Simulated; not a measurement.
Single-point calculation, with input and output: KLaGaO4

The run: single-point calculation of KLaGaO4 (P4/nmm, 14 atoms in the cell). Method and program: DFT with r2SCAN, PAW plane waves, no spin polarisation.

The structure is a generated one, with these elements put on the sites of a known structure type; it need not be a known phase. Figures and captions count atoms from 1; the log counts them from 0 in places.

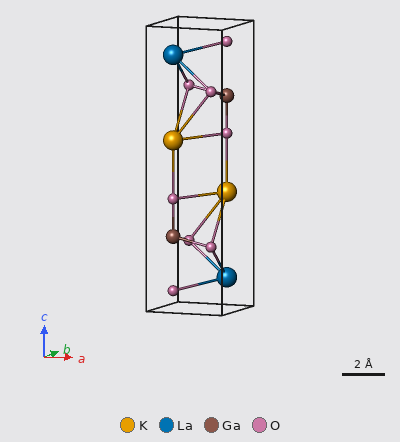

Figure 1. The structure (ball-and-stick view of the cell of the calculation, seen slightly off an axis).

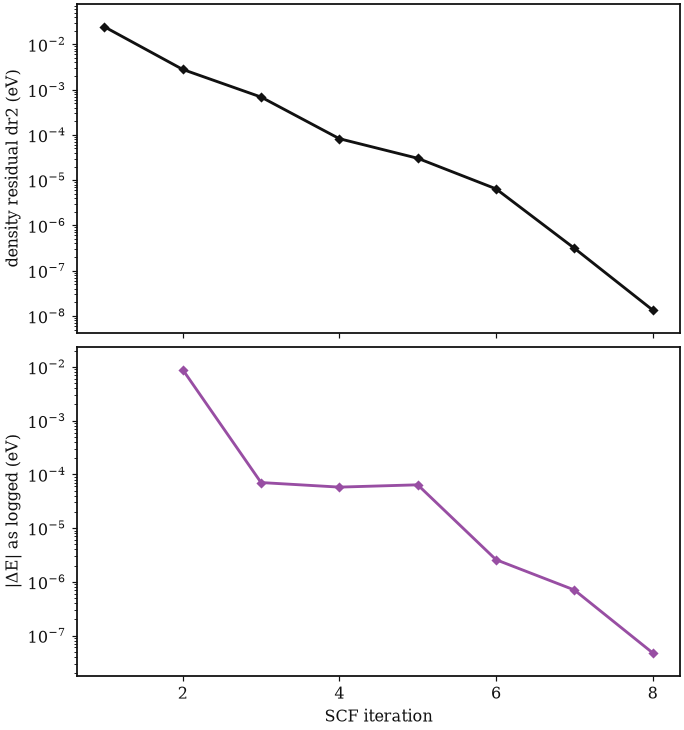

Figure 2. Convergence of the self-consistent field: density residual dr2 and size of the energy change against the SCF iteration. The residual falls at every step.

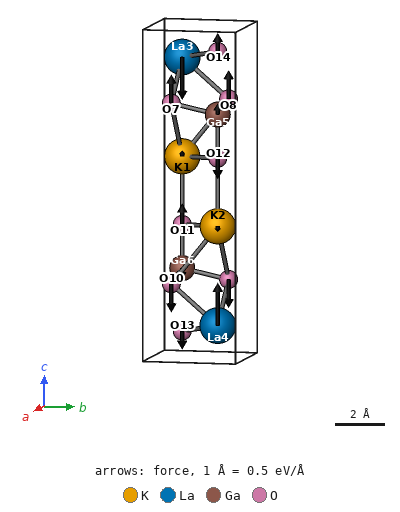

Figure 3. Forces on the atoms as black arrows (ball-and-stick view of the cell of the calculation, seen slightly off an axis; atoms are numbered from 1 in the order of the input). The largest act on La3, La4 (0.89 eV/Å); O7, O8, O9, O10 (0.60 eV/Å); O11, O12 (0.44 eV/Å); O13, O14 (0.39 eV/Å). The geometry is not a stationary point of this energy.

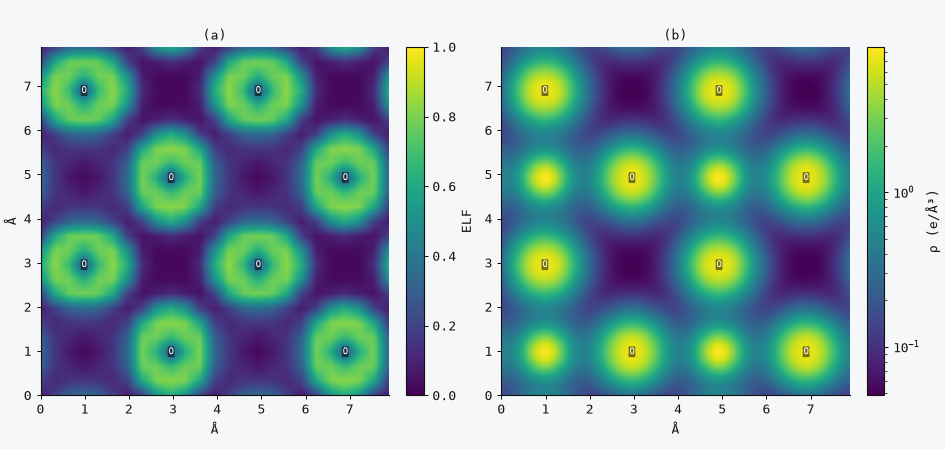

Figure 4. (a) electron localisation function; (b) valence pseudo-density on the plane of lattice vectors 1 and 2 of the input at fractional height 0.228 along vector 3, 2 × 2 cells, interpolated from points about 0.3 Å apart. The plane passes within 0.2 Å of O sites. The density in this plane falls to 0.048 e/Å³ at its lowest. The fields are smooth PAW fields, not the true ones close to the nuclei.

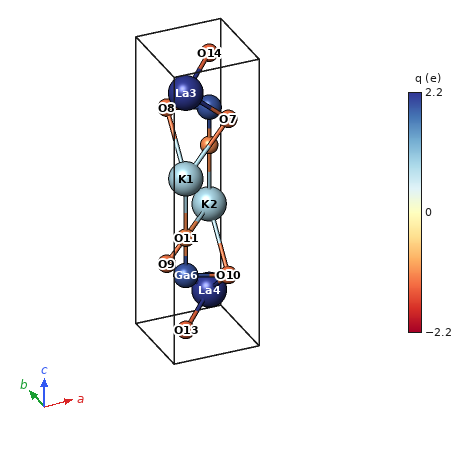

Figure 5. Bader charges, as the colour of each atom (ball-and-stick view of the cell of the calculation, seen at an oblique angle; atoms are numbered from 1 in the order of the input). By element: K +0.85, La +2.14, Ga +1.95 and O −1.33 to −1.11 e.

These pictures come from the run below.

Input
```yaml
crystal:
  lattice:
    - [3.940336, 0.0, 0.0]
    - [0.0, 3.940336, 0.0]
    - [0.0, 0.0, 13.815868]
  atoms:
    - { symbol: K, position: [0.25, 0.25, 0.595] }
    - { symbol: K, position: [0.75, 0.75, 0.405] }
    - { symbol: La, position: [0.25, 0.25, 0.89446] }
    - { symbol: La, position: [0.75, 0.75, 0.10554] }
    - { symbol: Ga, position: [0.75, 0.75, 0.74203] }
    - { symbol: Ga, position: [0.25, 0.25, 0.25797] }
    - { symbol: O, position: [0.75, 0.25, 0.7723] }
    - { symbol: O, position: [0.25, 0.75, 0.7723] }
    - { symbol: O, position: [0.25, 0.75, 0.2277] }
    - { symbol: O, position: [0.75, 0.25, 0.2277] }
    - { symbol: O, position: [0.25, 0.25, 0.3897] }
    - { symbol: O, position: [0.75, 0.75, 0.6103] }
    - { symbol: O, position: [0.25, 0.25, 0.0681] }
    - { symbol: O, position: [0.75, 0.75, 0.9319] }
  symmetry: { tolerance: 0.0003 }
kpoints:
  mp_grid: { grid: [9, 9, 3], shift: [0, 0, 0] }
  band_path:
    path:
      - [0.0, 0.0, 0.0]
      - [0.0, 0.5, 0.0]
      - [0.5, 0.5, 0.0]
      - [0.0, 0.0, 0.0]
      - [0.0, 0.0, 0.5]
      - [0.0, 0.5, 0.5]
      - [0.5, 0.5, 0.5]
      - [0.0, 0.0, 0.5]
    npoints: 7
magnetization:
  spin_polarized: false
scf:
  occupations: { method: fermi_dirac }
  lower_state_search: "off"
  max_iter: 200
hamiltonian:
  pseudopotentials: { kind: paw }
  xc: r2scan
basis:
  ecutwfc: 500
  fft_grid_basis: typed
output:
  forces: true
  stress: true
  eigenvalues: true
  bader: true
  populations: true
  elf: true
  write_potential: true
  volumetric_format: npy
  dos:
    e_range: [-12, 8]
    de: 0.05
    projected: { site_lists: { Ga: [Ga], K: [K], La: [La], O: [O] } }
checkpoint:
  read: saved_state
```

Log
```
La: projections on atomic orbitals take those of the free atom [Kr 4d10] 4f0 5s2 5p6 5d1 6s2, of charge +0.00 (hamiltonian.pseudopotentials.projection_atoms); the dataset's partial waves leave at most 1.9e-5 of an orbital's norm unspanned inside its sphere
Engine: dft, x86_64-unknown-linux-gnu
Pseudopotentials: kind: paw
Pseudopotential: K, paw, valence charge 9, recommended cutoff 500 eV (meta_gga), K.paw
Pseudopotential: La, paw, valence charge 11, recommended cutoff 500 eV (meta_gga), La.paw
Pseudopotential: Ga, paw, valence charge 13, recommended cutoff 500 eV (meta_gga), Ga.paw
Pseudopotential: O, paw, valence charge 6, recommended cutoff 500 eV (meta_gga), O.paw
Functional definition: r2SCAN
  parameter k0 = 0.174
  parameter k1 = 0.065
  parameter a1 = 4.9479
  exchange = r2scan_x(k0 = k0, k1 = k1, a1 = a1)
  correlation = r2scan_c
Crystal: 14 atoms, lattice volume = 214.509 Å³
Basis set: ecut = 500 eV, 5395 PW (Γ), exchange–correlation on 120×120×432 points (64 copies of the dense FFT grid, shifted against one another)
Bands: 71, of which v1, the nominal top of the filled ones, is band 57 counted from 1 (56 counted from 0)
Symmetry: 16 space group operations
Space group: P4/nmm (ITA 129), of the structure as read, at distance tolerance 1.8e-3 Å
k-points: 30 of 243
Non-local potential: K, projectors of the file, l = 0: 3, l = 1: 2, l = 2: 2
Non-local potential: La, projectors of the file, l = 0: 3, l = 1: 2, l = 2: 2, l = 3: 3
Non-local potential: Ga, projectors of the file, l = 0: 2, l = 1: 2, l = 2: 3, l = 3: 1
Non-local potential: O, projectors of the file, l = 0: 2, l = 1: 2, l = 2: 1
PAW form: soft (Blöchl's): semilocal exchange-correlation on the pseudo side does not see the compensation charge
PAW frozen core: K, regenerated for the run's functional (the file was generated under x = pbe(κ = 0.804, μ = 0.2195149727645171), c = pbe(β = 0.06672455060314922))
PAW frozen core: La, regenerated for the run's functional (the file was generated under x = pbe(κ = 0.804, μ = 0.2195149727645171), c = pbe(β = 0.06672455060314922))
PAW frozen core: Ga, regenerated for the run's functional (the file was generated under x = pbe(κ = 0.804, μ = 0.2195149727645171), c = pbe(β = 0.06672455060314922))
PAW frozen core: O, regenerated for the run's functional (the file was generated under x = pbe(κ = 0.804, μ = 0.2195149727645171), c = pbe(β = 0.06672455060314922))
PAW one-centre angular grid: K, 302 points (default); XC on 160 Gauss nodes
PAW one-centre angular grid: La, 974 points (default); XC on 160 Gauss nodes
PAW one-centre angular grid: Ga, 590 points (default); XC on 160 Gauss nodes
PAW one-centre angular grid: O, 302 points (default); XC on 160 Gauss nodes
Initial density: read from a saved state, or passed on in memory by an earlier SCF of this step, an earlier step, the calling program or the single point that the run made first
Initial wavefunctions: pseudopotential atomic-orbital guess
Functional: x = r2scan, c = r2scan; τ floored in thin density (d = 2e-4 eV/Å³)
iter 1 solved again at ethr=1.99e-5 eV; its pass at ethr=3.10e-3 eV (dr2=2.27e-2 eV) is discarded
SCF iter   1: F=-27754.477801 eV  HF=-27754.491392 eV  |F-HF|=1.36e-2  |Δ(HF+E_count)|=         —  Δρ=2.26e-3  dr2=2.44e-2  dr2_τ=2.63e-3  ethr=1.99e-5  ⟨swp⟩=2.0  Hψ=11157  notcnv=0
preconditioner: auto → LDOS  [metal: Δε(μ)=0.010 eV  Ē_g=13.581 eV  σ=0.100 eV  W_gap=0.03  n_scr=66 (ndim 8)  ℏωp=26.1 eV  f_vac=0.052  D(μ)=14.15/eV (n_scr^D=130)  β→1.0]
SCF iter   2: F=-27754.497819 eV  HF=-27754.500289 eV  |F-HF|=2.47e-3  |Δ(HF+E_count)|=   8.90e-3  Δρ=8.94e-4  dr2=2.79e-3  dr2_τ=1.81e-4  ethr=1.99e-5  ⟨swp⟩=1.5  Hψ=2281  notcnv=0
SCF iter   3: F=-27754.499570 eV  HF=-27754.500219 eV  |F-HF|=6.48e-4  |Δ(HF+E_count)|=   7.04e-5  Δρ=3.98e-4  dr2=6.85e-4  dr2_τ=1.94e-5  ethr=2.45e-6  ⟨swp⟩=2.3  Hψ=3636  notcnv=0
SCF iter   4: F=-27754.500076 eV  HF=-27754.500161 eV  |F-HF|=8.49e-5  |Δ(HF+E_count)|=   5.79e-5  Δρ=1.39e-4  dr2=8.23e-5  dr2_τ=2.40e-6  ethr=6.01e-7  ⟨swp⟩=2.0  Hψ=2845  notcnv=0
SCF iter   5: F=-27754.500194 eV  HF=-27754.500225 eV  |F-HF|=3.05e-5  |Δ(HF+E_count)|=   6.39e-5  Δρ=7.40e-5  dr2=3.04e-5  dr2_τ=4.47e-7  ethr=7.22e-8  ⟨swp⟩=2.0  Hψ=2658  notcnv=0
SCF iter   6: F=-27754.500216 eV  HF=-27754.500222 eV  |F-HF|=6.20e-6  |Δ(HF+E_count)|=   2.58e-6  Δρ=3.66e-5  dr2=6.42e-6  dr2_τ=6.06e-8  ethr=2.66e-8  ⟨swp⟩=2.0  Hψ=2610  notcnv=0
SCF iter   7: F=-27754.500221 eV  HF=-27754.500221 eV  |F-HF|=1.97e-7  |Δ(HF+E_count)|=   7.05e-7  Δρ=9.78e-6  dr2=3.13e-7  dr2_τ=2.82e-8  ethr=5.63e-9  ⟨swp⟩=2.3  Hψ=3584  notcnv=0
SCF iter   8: F=-27754.500221 eV  HF=-27754.500221 eV  |F-HF|=7.64e-10  |Δ(HF+E_count)|=   4.76e-8  Δρ=2.58e-6  dr2=1.35e-8  dr2_τ=1.76e-9  ethr=8.77e-11  ⟨swp⟩=9.1  Hψ=13669  notcnv=0
SCF 1 converged in 8 iterations: F = -27754.500221 eV  dr2 = 1.35e-8
  greatest PAW one-centre occupation: 0.996 electrons in one spin orbital (limit 2), on the Ga atom at site 5 (counted from 0), in its partial waves of l = 2
NSCF: frozen V_eff on 50 k-points
SCF converged after 8 iterations
Free energy (F): -27754.500221 eV
Harris-Foulkes:  -27754.500221 eV  (|F-HF|=7.64e-10)
Internal energy: -27754.041116 eV  (E = F + TS)
E sigma→0 (E₀):  -27754.270669 eV
Entropy (-TS):   -0.459106 eV (-32.793 meV/atom)
Fermi energy:    6.360501 eV
--- Per-component energies (eV) ---
  E_band       = -421.927630
  E_kinetic    = 2515.527350
  E_local      = -9546.279362  (includes V_loc(G=0)·N_el)
  E_nonlocal   = 1465.614655
  E_hartree    = 4023.833258
  E_xc         = -1238.451919
  E_vxc        = -1651.177070  (∫ρ·V_xc dr)
  E_paw        = -17755.901613  (= ΣΔE_a)
  E_vpaw       = -1353.078115  (= ΣTr[D̂ρ^β])
  E_aug_tail   = 0.008028  (compensation charges beyond the density's cutoff)
  E_vtau       = 99.795295  (kinetic-family band-sum trace: ∫τ·v_τ [+ j·A + Jᵃ·Aᵃ] dr)
  E_ewald      = -7216.574501
  E_core_change = -1.817012  (= ΣΔE_core)
  E_smearing   = -0.459106  (= −TS)
  E_closure    = -0.000000  (closes the sum)
  Σ components = -27754.500221   (vs F -27754.500221, Δ=0.00e0)
--- Forces (eV/Å), atoms counted from 1 ---
  atom   1  K      0.00000000     0.00000000     0.11792032
  atom   2  K      0.00000000     0.00000000    -0.11792032
  atom   3  La     0.00000000     0.00000000    -0.89457055
  atom   4  La     0.00000000     0.00000000     0.89457055
  atom   5  Ga     0.00000000     0.00000000     0.23108244
  atom   6  Ga     0.00000000     0.00000000    -0.23108244
  atom   7  O      0.00000000     0.00000000     0.59758137
  atom   8  O      0.00000000     0.00000000     0.59758137
  atom   9  O      0.00000000     0.00000000    -0.59758137
  atom  10  O      0.00000000     0.00000000    -0.59758137
  atom  11  O      0.00000000     0.00000000     0.43779631
  atom  12  O      0.00000000     0.00000000    -0.43779631
  atom  13  O      0.00000000     0.00000000    -0.38748935
  atom  14  O      0.00000000     0.00000000     0.38748935
  max |Σ_I F_I| component: 1.67e-16 eV/Å
--- Stress (GPa, compression-positive) ---
       -9.255578       0.000000       0.000000
        0.000000      -9.255578       0.000000
        0.000000       0.000000      -5.137894
  P = ⅓ Tr σ = -7.8830 GPa (-78.830 kbar)
--- Band table (eV; the first three rows and the last of 30) ---
  k-point 0: bands = ["-24.8150", "-24.7330", "-22.2443", "-22.2034", "-12.0581", "-12.0297", "-10.7533", "-10.7532", "-10.7455", "-10.4604", "-10.4282", "-10.2354", "-7.9681", "-7.9681", "-7.8090", "-7.8090", "-7.2103", "-7.0810", "-6.4217", "-6.4217", "-6.4204", "-6.4204", "-6.3530", "-6.3530", "-6.0001", "-5.9259", "-5.7610", "-5.7609", "-5.1140", "-4.9389", "-4.9389", "-4.8675", "-4.8425", "-4.8425", "2.5953", "2.5953", "2.5979", "2.5979", "3.1742", "3.3440", "4.4329", "4.7877", "4.8978", "4.8978", "4.9285", "4.9702", "5.4545", "5.4545", "5.6452", "5.8849", "5.8849", "5.9671", "5.9671", "6.1908", "6.2953", "6.2953", "6.3024", "6.3024", "9.9369", "10.4470", "10.7181", "11.1546", "11.3814", "11.4862", "11.5456", "11.5456", "11.6680", "11.7301", "11.7301", "11.8007", "11.8007"]
  k-point 1: bands = ["-24.8150", "-24.7330", "-22.2443", "-22.2034", "-12.0564", "-12.0314", "-10.7533", "-10.7532", "-10.7470", "-10.4540", "-10.4322", "-10.2360", "-7.9681", "-7.9681", "-7.8091", "-7.8091", "-7.2100", "-7.0831", "-6.4214", "-6.4214", "-6.4207", "-6.4207", "-6.3530", "-6.3530", "-6.0074", "-5.9138", "-5.7610", "-5.7609", "-5.1175", "-4.9388", "-4.9388", "-4.8675", "-4.8426", "-4.8426", "2.5956", "2.5956", "2.5976", "2.5976", "3.2156", "3.3007", "4.4556", "4.7321", "4.8981", "4.8981", "4.9291", "4.9696", "5.4538", "5.4538", "5.7656", "5.8810", "5.8810", "5.9730", "5.9730", "6.0983", "6.2960", "6.2960", "6.3001", "6.3001", "9.9377", "10.5069", "10.6827", "11.1549", "11.3807", "11.4862", "11.5456", "11.5456", "11.6680", "11.7300", "11.7300", "11.8007", "11.8007"]
  k-point 2: bands = ["-24.8067", "-24.7294", "-22.2410", "-22.2025", "-12.0308", "-11.9851", "-10.8350", "-10.7863", "-10.7292", "-10.4692", "-10.4394", "-10.2739", "-7.9537", "-7.9454", "-7.8038", "-7.7759", "-7.1933", "-7.0830", "-6.4255", "-6.4226", "-6.4220", "-6.4210", "-6.3556", "-6.3554", "-6.0164", "-5.9502", "-5.8045", "-5.8028", "-5.1059", "-4.9308", "-4.9296", "-4.8735", "-4.8401", "-4.8374", "2.4510", "2.4978", "2.6346", "2.6439", "3.2009", "3.3826", "4.5869", "4.7548", "4.8332", "4.8338", "4.9022", "5.0064", "5.3754", "5.4267", "5.5577", "5.7941", "5.8886", "5.8991", "5.9657", "6.0655", "6.2173", "6.2606", "6.2658", "6.3464", "10.0681", "10.7683", "10.9684", "11.2664", "11.3931", "11.5005", "11.5501", "11.5584", "11.6804", "11.7246", "11.7262", "11.7712", "11.7881"]
  k-point 29: bands = ["-24.6810", "-24.6785", "-22.1933", "-22.1921", "-11.3136", "-11.2943", "-11.2521", "-11.2383", "-10.6298", "-10.5648", "-10.4529", "-10.4527", "-7.9991", "-7.9622", "-7.8398", "-7.7602", "-7.5123", "-7.4274", "-6.6013", "-6.6002", "-6.3849", "-6.3843", "-6.3755", "-6.3750", "-6.3560", "-6.3540", "-6.2279", "-6.2246", "-5.1378", "-5.1217", "-4.9862", "-4.9789", "-4.9683", "-4.9580", "-0.1264", "-0.1224", "3.7598", "3.8281", "4.4663", "4.5323", "4.5726", "4.6772", "4.7970", "4.8890", "4.8952", "4.9178", "5.6612", "5.6911", "5.8046", "5.8228", "6.0545", "6.1029", "6.1805", "6.2283", "6.2550", "6.2826", "6.3729", "6.3799", "11.3106", "11.3272", "11.4294", "11.4352", "11.4913", "11.4969", "11.5600", "11.5674", "11.7885", "11.7909", "11.7943", "11.7976", "11.8553"]
--- Löwdin populations: 14 sites ---
  site symbol       q [e]
     0      K      8.1329
     1      K      8.1329
     2     La      9.8629
     3     La      9.8629
     4     Ga     12.0485
     5     Ga     12.0485
     6      O      6.6430
     7      O      6.6430
     8      O      6.6430
     9      O      6.6430
    10      O      6.8017
    11      O      6.8017
    12      O      6.6599
    13      O      6.6599
  spilling = 0.003652 (of n_electrons = 114.000000)
--- Bader charges: 14 sites ---
  site symbol  charge [e]  shift [e]
     0      K      0.8520     0.0000
     1      K      0.8520     0.0000
     2     La      2.1400     0.0001
     3     La      2.1400     0.0001
     4     Ga      1.9478     0.0112
     5     Ga      1.9478     0.0112
     6      O     -1.2469     0.0034
     7      O     -1.2469     0.0034
     8      O     -1.2469     0.0034
     9      O     -1.2469     0.0034
    10      O     -1.1144     0.0044
    11      O     -1.1144     0.0044
    12      O     -1.3316     0.0001
    13      O     -1.3316     0.0001
  estimated error of the sums over rays = 4.2e-4 e
```

Results in brief

- outcome: converged
- space group (tolerance 0.01 Å): P4/nmm (129)
- electrons treated: 114
- free energy: −27754.5002 eV
- Fermi energy: 6.361 eV
- pressure: −7.88 GPa
- largest force (length of the vector): 0.895 eV/Å
- hardware: 1 thread of an x86-64 CPU, shared host
- wall time: 2.3 min
- peak memory: 1.3 GiB

The cell is under a tension of 7.9 GPa at this level, so it is not at its equilibrium volume.
